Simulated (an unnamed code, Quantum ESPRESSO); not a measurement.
# Mode couplings of OsRu in the Bh ordering in a second program

Aim: mode couplings and λ of OsRu in the Bh ordering by double-delta sums in Quantum ESPRESSO. The first relaxation steps of the session are not shown, so no cell shown is the starting entry, unless a step says so.

Program: the unnamed code and Quantum ESPRESSO 7.5. Level of theory: DFT PBEsol, scalar-relativistic, plane waves, PAW, in the first sound run; inputs show where later runs differ. Results are calculated unless marked as measured.

The structure was built from a prototype and need not be the compound's stable phase.

**1. The cell after earlier relaxation steps**

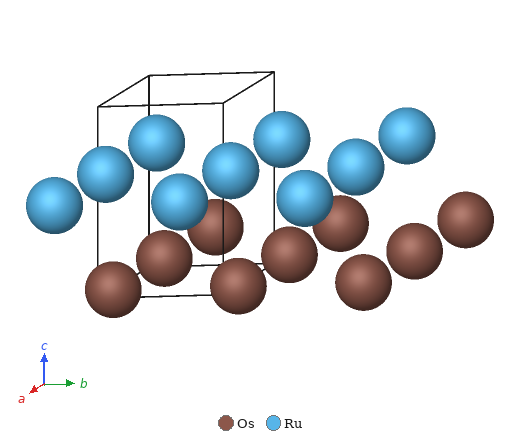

The cell as given, slightly off an axis (osmium brown, ruthenium blue). 3×3×1 cells are drawn.

**2. Relaxing tightly for phonons**

Phonons are second derivatives about the minimum, so the remaining forces must be small: the thresholds are tightened. Earlier relaxation steps are not shown.

Input file input.yaml:

```yaml
crystal:
  lattice:
    - [2.7085443475, 2.9053e-06, 0.0]
    - [-1.3542746898, 2.3456667595, 0.0]
    - [0.0, 0.0, 4.2825957219]
  atoms:
    - { symbol: Os, position: [0.3333333333, 0.6666666667, 0.25] }
    - { symbol: Ru, position: [0.6666666667, 0.3333333333, 0.75] }
kpoints:
  mp_grid: { grid: [12, 12, 8] }
hamiltonian:
  xc: pbesol
scf:
  occupations: { method: methfessel_paxton, width: 0.2 }
output:
  forces: true
  stress: true
  eigenvalues: true
relax:
  adjacent_minimum: "off"
  f_tol: 0.001
  max_steps: 60
  cell: { stress_tol: 0.01 }
```

On the command line:

```
> dft run input.yaml --threads 4 --pin off --max-ram 8192MiB --backend cpu --events-out ev --progress --plain --runs-dir out
```

Numbers of over 12 decimals in the logs are rounded to 6 here.

The program printed:

```text
[the first part of the log is left out]
  E_xc         = -455.280769
  E_vxc        = -523.215720  (∫ρ·V_xc dr)
  E_paw        = -12279.254661  (= ΣΔE_a)
  E_vpaw       = -434.232624  (= ΣTr[D̂ρ^β])
  E_aug_tail   = -0.000277  (compensation charges beyond the density's cutoff)
  E_ewald      = -4459.260306
  E_core_change = 0.501229  (= ΣΔE_core)
  E_smearing   = 0.001014  (= −TS)
  E_closure    = -0.000000  (closes the sum)
  Σ components = -17067.592827   (vs F -17067.592827, Δ=0.00e0)
--- Forces (eV/Å), atoms counted from 1 ---
  atom   1  Os     0.00000000     0.00000000     0.00000000
  atom   2  Ru     0.00000000    -0.00000000     0.00000000
  max |Σ_I F_I| component: 1.85e-17 eV/Å
--- Stress (GPa, compression-positive) ---
        0.000158       0.000000       0.000000
        0.000000       0.000158       0.000000
        0.000000       0.000000      -0.000204
  P = ⅓ Tr σ = 0.0000 GPa (0.000 kbar)
--- Band table (eV; the first three rows and the last of 95) ---
  k-point 0: bands = ["-61.4610", "-48.0565", "-21.0374", "-20.4597", "-20.4597", "-18.0047", "-17.6436", "-17.6436", "15.1236", "18.0718", "22.1183", "22.1183", "22.3506", "22.9127", "22.9127", "23.4997", "23.4997", "25.6323", "26.5271", "26.5271"]
  k-point 1: bands = ["-61.4610", "-48.0567", "-21.0215", "-20.4593", "-20.4593", "-18.0259", "-17.6441", "-17.6441", "15.2901", "18.1383", "22.0078", "22.0078", "22.2493", "22.7975", "22.7975", "23.7662", "23.7662", "25.0385", "26.5449", "26.5449"]
  k-point 2: bands = ["-61.4609", "-48.0572", "-20.9819", "-20.4584", "-20.4584", "-18.0779", "-17.6453", "-17.6453", "15.7426", "18.3129", "21.8521", "21.8521", "21.9948", "22.5212", "22.5212", "23.7476", "24.3632", "24.3632", "26.5167", "26.5167"]
  k-point 94: bands = ["-61.3864", "-47.9376", "-21.0737", "-21.0302", "-20.8368", "-18.1651", "-18.1159", "-17.9744", "19.6237", "19.6780", "20.3561", "20.4007", "21.7105", "22.0597", "23.6506", "23.7559", "26.3148", "26.6616", "33.0643", "33.9618"]
--- Relaxed structure (3 steps of the walk, 2 accepted, 1 SCFs on fresh bases) ---
  F+E_penalty+E_count = -17067.59282717 eV   max|allowed force component| = 2.776e-17 eV/Å   (the final SCF, on the basis selected at the relaxed cell)
  cell:  # Å, volume = 27.2071 Å³
    - [2.708482, 2.9052253270401886e-6, 0.0]
    - [-1.354244, 2.345613, 0.0]
    - [0.0, 0.0, 4.282519]
  atoms:
    - { symbol: Os, position: [0.333333, 0.666667, 0.250000] }
    - { symbol: Ru, position: [0.666667, 0.333333, 0.75] }
```

Elapsed: 3.9 s, on 4 threads of Arm Neoverse V2, shared host; peak memory 0.39 GiB; 14 s of CPU time.

Little changed from the start: no atom moved by 0.005 Å and no cell edge by 0.1 %.

Numbers from this step:

* pressure: 3.70e-5 GPa
* volume per atom: 13.60 Å³
* metallic on mesh: yes
* gap on the k-mesh: 0 eV

The largest force is now zero by symmetry and the largest stress component 2.0e-4 GPa.

**3. Second program, ground state**

ph.x needs a tightly converged ground state on the same k mesh; the cell is that of the step before.

This step: DFT PBEsol, scalar-relativistic, plane waves, GBRV ultrasoft pseudopotentials (Quantum ESPRESSO 7.5).

Input file pw.in:

```
&CONTROL
  calculation = 'scf'
  prefix      = 'x'
  outdir      = './tmp'
  pseudo_dir  = './pseudo'
  tprnfor     = .true.
  tstress     = .true.
/
&SYSTEM
  ibrav       = 0
  nat         = 2
  ntyp        = 2
  ecutwfc     = 45.0
  ecutrho     = 360.0
  occupations = 'smearing'
  smearing    = 'gaussian'
  degauss     = 0.01469973
  nbnd        = 26
/
&ELECTRONS
  conv_thr    = 1.0d-11
  mixing_beta = 0.5
/
ATOMIC_SPECIES
 Os    190.2300  Os.upf
 Ru    101.0700  Ru.upf
CELL_PARAMETERS angstrom
     2.708482055    0.000002905    0.000000000
    -1.354243543    2.345612812    0.000000000
     0.000000000    0.000000000    4.282519396
ATOMIC_POSITIONS crystal
 Os     0.333333333   0.666666667   0.250000000
 Ru     0.666666667   0.333333333   0.750000000
K_POINTS automatic
 8 8 6 0 0 0
```

On the command line:

```
> OMP_NUM_THREADS=1 mpirun -n 4 pw.x -nk 4 -in pw.in > pw.x.log
```

The program printed:

```text
Program PWSCF v.7.5

     This program is part of the open-source Quantum ESPRESSO suite
     for quantum simulation of materials; please cite
         "P. Giannozzi et al., J. Phys.:Condens. Matter 21 395502 (2009);
         "P. Giannozzi et al., J. Phys.:Condens. Matter 29 465901 (2017);
         "P. Giannozzi et al., J. Chem. Phys. 152 154105 (2020);
     in publications or presentations arising from this work. More details at

     Message from routine setup:
     using ibrav=0 with symmetry is DISCOURAGED, use correct ibrav instead

     G-vector sticks info
     --------------------
     sticks:   dense  smooth     PW     G-vecs:    dense   smooth      PW
     Sum         649     313    109                21145     7415    1387

     Using Slab Decomposition

     bravais-lattice index     =            0
     lattice parameter (alat)  =       5.1183  a.u.
     unit-cell volume          =     183.6025 (a.u.)^3
     number of atoms/cell      =            2
     number of atomic types    =            2
     number of electrons       =        32.00
     number of Kohn-Sham states=           26
     kinetic-energy cutoff     =      45.0000  Ry
     charge density cutoff     =     360.0000  Ry
     scf convergence threshold =      1.0E-11
     mixing beta               =       0.5000
     number of iterations used =            8  plain     mixing
     Exchange-correlation= SLA  PW   PSX  PSC
                           (   1   4  10   8   0   0   0)

     celldm(1)=   5.118289  celldm(2)=   0.000000  celldm(3)=   0.000000
     celldm(4)=   0.000000  celldm(5)=   0.000000  celldm(6)=   0.000000

     crystal axes: (cart. coord. in units of alat)
               a(1) = (   1.000000   0.000001   0.000000 )
               a(2) = (  -0.500001   0.866025   0.000000 )
               a(3) = (   0.000000   0.000000   1.581151 )

     reciprocal axes: (cart. coord. in units 2 pi/alat)
               b(1) = (  0.999999  0.577351 -0.000000 )
               b(2) = ( -0.000001  1.154701  0.000000 )
               b(3) = (  0.000000 -0.000000  0.632451 )

     PseudoPot. # 1 for Os read from file:
     ./pseudo/Os.upf
     Pseudo is Ultrasoft + core correction, Zval = 16.0
     Using radial grid of  983 points,  8 beta functions with:
                l(1) =   0
                l(2) =   0
                l(3) =   1
                l(4) =   1
                l(5) =   2
                l(6) =   2
                l(7) =   3
                l(8) =   3
     Q(r) pseudized with  8 coefficients,  rinner =    1.150   1.150   1.150
                                                       1.150   1.150   1.150
                                                       1.150

     PseudoPot. # 2 for Ru read from file:
     ./pseudo/Ru.upf
     Pseudo is Ultrasoft + core correction, Zval = 16.0
     Using radial grid of  967 points,  6 beta functions with:
                l(1) =   0
                l(2) =   0
                l(3) =   1
                l(4) =   1
                l(5) =   2
                l(6) =   2
     Q(r) pseudized with  8 coefficients,  rinner =    1.300   1.300   1.300
                                                       1.300   1.300

     atomic species   valence    mass     pseudopotential
     Os               16.00   190.23000     Os( 1.00)
     Ru               16.00   101.07000     Ru( 1.00)

      6 Sym. Ops. (no inversion) found ( 3 have fractional translation)

   Cartesian axes

     site n.     atom                  positions (alat units)
         1        Os     tau(   1) = (  -0.0000006   0.5773503   0.3952878  )
         2        Ru     tau(   2) = (   0.4999997   0.2886757   1.1858633  )

     number of k points=    48  Gaussian smearing, width (Ry)=  0.0147
                       cart. coord. in units 2pi/alat
        k(    1) = (   0.0000000   0.0000000   0.0000000), wk =   0.0052083
        k(    2) = (   0.0000000   0.0000000   0.1054084), wk =   0.0104167
        k(    3) = (   0.0000000   0.0000000   0.2108169), wk =   0.0104167
        k(    4) = (   0.0000000   0.0000000  -0.3162253), wk =   0.0052083
        k(    5) = (  -0.0000002   0.1443376   0.0000000), wk =   0.0312500
        k(    6) = (  -0.0000002   0.1443376   0.1054084), wk =   0.0625000
        k(    7) = (  -0.0000002   0.1443376   0.2108169), wk =   0.0625000
        k(    8) = (  -0.0000002   0.1443376  -0.3162253), wk =   0.0312500
        k(    9) = (  -0.0000003   0.2886751   0.0000000), wk =   0.0312500
        k(   10) = (  -0.0000003   0.2886751   0.1054084), wk =   0.0625000
        k(   11) = (  -0.0000003   0.2886751   0.2108169), wk =   0.0625000
        k(   12) = (  -0.0000003   0.2886751  -0.3162253), wk =   0.0312500
        k(   13) = (  -0.0000005   0.4330127   0.0000000), wk =   0.0312500
        k(   14) = (  -0.0000005   0.4330127   0.1054084), wk =   0.0625000
        k(   15) = (  -0.0000005   0.4330127   0.2108169), wk =   0.0625000
        k(   16) = (  -0.0000005   0.4330127  -0.3162253), wk =   0.0312500
[...]
k(   41) = (   0.2499995   0.4330130   0.0000000), wk =   0.0312500
        k(   42) = (   0.2499995   0.4330130   0.1054084), wk =   0.0625000
        k(   43) = (   0.2499995   0.4330130   0.2108169), wk =   0.0625000
        k(   44) = (   0.2499995   0.4330130  -0.3162253), wk =   0.0312500
        k(   45) = (   0.2499994   0.5773505   0.0000000), wk =   0.0312500
        k(   46) = (   0.2499994   0.5773505   0.1054084), wk =   0.0625000
        k(   47) = (   0.2499994   0.5773505   0.2108169), wk =   0.0625000
        k(   48) = (   0.2499994   0.5773505  -0.3162253), wk =   0.0312500

     Dense  grid:    21145 G-vectors     FFT dimensions: (  32,  32,  50)

     Smooth grid:     7415 G-vectors     FFT dimensions: (  24,  24,  36)

     Initial potential from superposition of free atoms

     starting charge      30.5000, renormalised to      32.0000

     negative rho (up, down):  2.043E-01 0.000E+00
     Starting wfcs are   26 randomized atomic wfcs

     Self-consistent Calculation

     iteration #  1     ecut=    45.00 Ry     beta= 0.50
     Davidson diagonalization with overlap
     ethr =  1.00E-02,  avg # of iterations =  4.7

     negative rho (up, down):  2.039E-01 0.000E+00

     total energy              =    -392.56291454 Ry
     estimated scf accuracy    <       1.17660365 Ry

     iteration #  2     ecut=    45.00 Ry     beta= 0.50
     Davidson diagonalization with overlap
     ethr =  3.68E-03,  avg # of iterations =  2.1

     negative rho (up, down):  2.050E-01 0.000E+00

[...]
ethr =  2.76E-13,  avg # of iterations =  3.5

     negative rho (up, down):  2.002E-01 0.000E+00

     End of self-consistent calculation

          k = 0.0000 0.0000 0.0000 (   965 PWs)   bands (ev):

   -61.2537 -47.7813 -20.7800 -20.1819 -20.1819 -17.7261 -17.3629 -17.3629
    15.4435  18.3883  22.4465  22.4465  22.6635  23.2340  23.2340  23.8085
    23.8085  25.9349  26.8371  26.8371  35.1955  39.2841  41.8166  42.8653
    47.6459  47.6614

          k = 0.0000 0.0000 0.1054 (   941 PWs)   bands (ev):

   -61.2536 -47.7817 -20.7529 -20.1812 -20.1812 -17.7618 -17.3637 -17.3637
    15.7352  18.5026  22.2765  22.2765  22.4887  23.0370  23.0370  24.2539
    24.2539  24.9476  26.8592  26.8592  36.5543  38.7661  41.8166  43.1988
    45.6521  45.6521

          k = 0.0000 0.0000 0.2108 (   953 PWs)   bands (ev):

   -61.2535 -47.7824 -20.6969 -20.1800 -20.1800 -17.8351 -17.3654 -17.3654
    16.4483  18.7627  22.1215  22.1338  22.1338  22.6321  22.6321  23.1721
    25.1324  25.1324  26.7168  26.7168  38.4642  39.3100  40.5843  44.6898
    44.8762  44.8762

          k = 0.0000 0.0000-0.3162 (   954 PWs)   bands (ev):

   -61.2535 -47.7827 -20.6679 -20.1793 -20.1793 -17.8728 -17.3663 -17.3663
    16.9183  18.9120  22.0390  22.1502  22.1777  22.1777  22.3617  22.3617
    25.7995  25.7995  26.3638  26.3638  38.7871  39.1218  42.7580  43.4243
    45.3503  45.3516

          k =-0.0000 0.1443 0.0000 (   941 PWs)   bands (ev):

   -61.2441 -47.7661 -20.7494 -20.3053 -20.2116 -17.7281 -17.4748 -17.3881
    16.0688  18.8395  21.6722  22.9185  22.9685  22.9776  23.3675  23.4424
    23.7095  24.2397  27.0669  29.5539  35.1021  40.4216  42.4713  43.6555
    44.6698  45.3858

          k =-0.0000 0.1443 0.1054 (   946 PWs)   bands (ev):

   -61.2440 -47.7664 -20.7271 -20.3061 -20.2109 -17.7581 -17.4732 -17.3892
[...]
44.5031  45.0181

          k =-0.0000 0.1443 0.2108 (   952 PWs)   bands (ev):

[...]
44.8725  45.4302

          k =-0.0000 0.1443-0.3162 (   946 PWs)   bands (ev):

[...]
44.6073  45.4168

          k =-0.0000 0.2887 0.0000 (   949 PWs)   bands (ev):

[...]
44.5259  44.6235

          k =-0.0000 0.2887 0.1054 (   949 PWs)   bands (ev):

[...]
43.4152  45.5792

          k =-0.0000 0.2887 0.2108 (   936 PWs)   bands (ev):

[...]
43.8596  44.7606

          k =-0.0000 0.2887-0.3162 (   920 PWs)   bands (ev):

[...]
45.4300  45.6341

          k =-0.0000 0.4330 0.0000 (   932 PWs)   bands (ev):

[...]
42.2184  44.6594

          k =-0.0000 0.4330 0.1054 (   932 PWs)   bands (ev):

[...]
42.1109  45.0656

          k =-0.0000 0.4330 0.2108 (   934 PWs)   bands (ev):

[...]
42.7046  45.0935

          k =-0.0000 0.4330-0.3162 (   926 PWs)   bands (ev):

[...]
k = 0.0000-0.5774 0.0000 (   908 PWs)   bands (ev):

[...]
k = 0.0000-0.5774 0.1054 (   924 PWs)   bands (ev):

[...]
k = 0.0000-0.5774 0.2108 (   928 PWs)   bands (ev):

[...]
k = 0.0000-0.5774-0.3162 (   924 PWs)   bands (ev):

[...]
k = 0.1250 0.2165 0.0000 (   941 PWs)   bands (ev):

[...]
k = 0.1250 0.2165 0.1054 (   942 PWs)   bands (ev):

[...]
k = 0.1250 0.2165 0.2108 (   940 PWs)   bands (ev):

[...]
k = 0.1250 0.2165-0.3162 (   936 PWs)   bands (ev):

[...]
k = 0.1250 0.3608 0.0000 (   940 PWs)   bands (ev):

[...]
k = 0.1250 0.3608 0.1054 (   941 PWs)   bands (ev):

[...]
k = 0.1250 0.3608 0.2108 (   935 PWs)   bands (ev):

[...]
k = 0.1250 0.3608-0.3162 (   940 PWs)   bands (ev):

[...]
k = 0.1250 0.5052 0.0000 (   936 PWs)   bands (ev):

[...]
k = 0.1250 0.5052 0.1054 (   931 PWs)   bands (ev):

[...]
k = 0.1250 0.5052 0.2108 (   928 PWs)   bands (ev):

[...]
k = 0.1250 0.5052-0.3162 (   932 PWs)   bands (ev):

[...]
k = 0.1250-0.5052 0.0000 (   936 PWs)   bands (ev):

[...]
k = 0.1250-0.5052 0.1054 (   931 PWs)   bands (ev):

[...]
k = 0.1250-0.5052 0.2108 (   928 PWs)   bands (ev):

[...]
k = 0.1250-0.5052-0.3162 (   932 PWs)   bands (ev):

[...]
k = 0.1250-0.3608 0.0000 (   940 PWs)   bands (ev):

[...]
k = 0.1250-0.3608 0.1054 (   941 PWs)   bands (ev):

[...]
k = 0.1250-0.3608 0.2108 (   935 PWs)   bands (ev):

[...]
k = 0.1250-0.3608-0.3162 (   940 PWs)   bands (ev):

[...]
k = 0.2500 0.4330 0.0000 (   935 PWs)   bands (ev):

[...]
42.0730  43.4789

          k = 0.2500 0.4330 0.1054 (   934 PWs)   bands (ev):

[...]
41.4081  44.3393

          k = 0.2500 0.4330 0.2108 (   932 PWs)   bands (ev):

[...]
41.6563  44.4310

          k = 0.2500 0.4330-0.3162 (   938 PWs)   bands (ev):

[...]
42.8801  43.1674

          k = 0.2500 0.5774 0.0000 (   934 PWs)   bands (ev):

[...]
40.9388  42.4457

          k = 0.2500 0.5774 0.1054 (   935 PWs)   bands (ev):

[...]
19.2206  20.0859  20.2996  20.9700  21.9746  22.6103  23.9325  26.3220
    26.4503  27.1019  31.1112  32.0579  34.3324  37.2842  38.2341  40.6213
    42.1682  42.3809

          k = 0.2500 0.5774 0.2108 (   930 PWs)   bands (ev):

   -61.1811 -47.6656 -20.8687 -20.6431 -20.5734 -17.9470 -17.7611 -17.7092
    19.3281  20.1410  20.5456  20.7058  21.9542  22.6746  23.9769  24.9847
    26.5708  27.1995  31.7710  32.6700  35.2188  36.3125  37.2217  39.5126
    43.2805  43.9149

          k = 0.2500 0.5774-0.3162 (   934 PWs)   bands (ev):

   -61.1811 -47.6656 -20.8743 -20.6439 -20.5834 -17.9410 -17.7569 -17.6981
    19.5633  19.6614  20.8025  20.9758  22.1022  22.3488  24.1538  24.2380
    26.7189  27.1172  32.3862  33.0108  34.4819  36.5955  37.8077  38.1995
    44.0551  44.3127

     the Fermi energy is    25.2384 ev

!    total energy              =    -392.82152316 Ry
     estimated scf accuracy    <          3.3E-12 Ry
     smearing contrib. (-TS)   =      -0.00193965 Ry
     internal energy E=F+TS    =    -392.81958351 Ry

     The total energy is F=E-TS. E is the sum of the following terms:
     one-electron contribution =     -51.63498578 Ry
     hartree contribution      =      49.64898745 Ry
     xc contribution           =     -63.08399791 Ry
     ewald contribution        =    -327.74958728 Ry

     convergence has been achieved in  12 iterations

     negative rho (up, down):  2.002E-01 0.000E+00

     Forces acting on atoms (cartesian axes, Ry/au):

     atom    1 type  1   force =     0.00000000    0.00000000    0.00000000
     atom    2 type  2   force =     0.00000000    0.00000000    0.00000000

     Total force =     0.000000     Total SCF correction =     0.000000

     Computing stress (Cartesian axis) and pressure

     negative rho (up, down):  2.002E-01 0.000E+00
          total   stress  (Ry/bohr**3)                   (kbar)     P=       -3.88
  -0.00006893   0.00000000   0.00000000          -10.14        0.00        0.00
   0.00000000  -0.00006893   0.00000000            0.00      -10.14        0.00
  -0.00000000   0.00000000   0.00005876           -0.00        0.00        8.64

     Writing all to output data dir ./tmp/x.save/ :
     XML data file, charge density, pseudopotentials, collected wavefunctions

   JOB DONE.
```

Numbers from this step:

```
pressure : -0.3880 GPa
```

With these potentials, mesh and smearing the cell is at -0.39 GPa.

(Part 1 of 6 ends here.)

[Logs are printed without paths, hosts, clocks, repeated set-up lines and the standing remarks that a program may print on its own settings, such as how far it seeks lower states.]

[Hosts, paths, dates, database ids (printed as entryN), source tags and the programs' standing remarks are cut or masked in the printed files.]
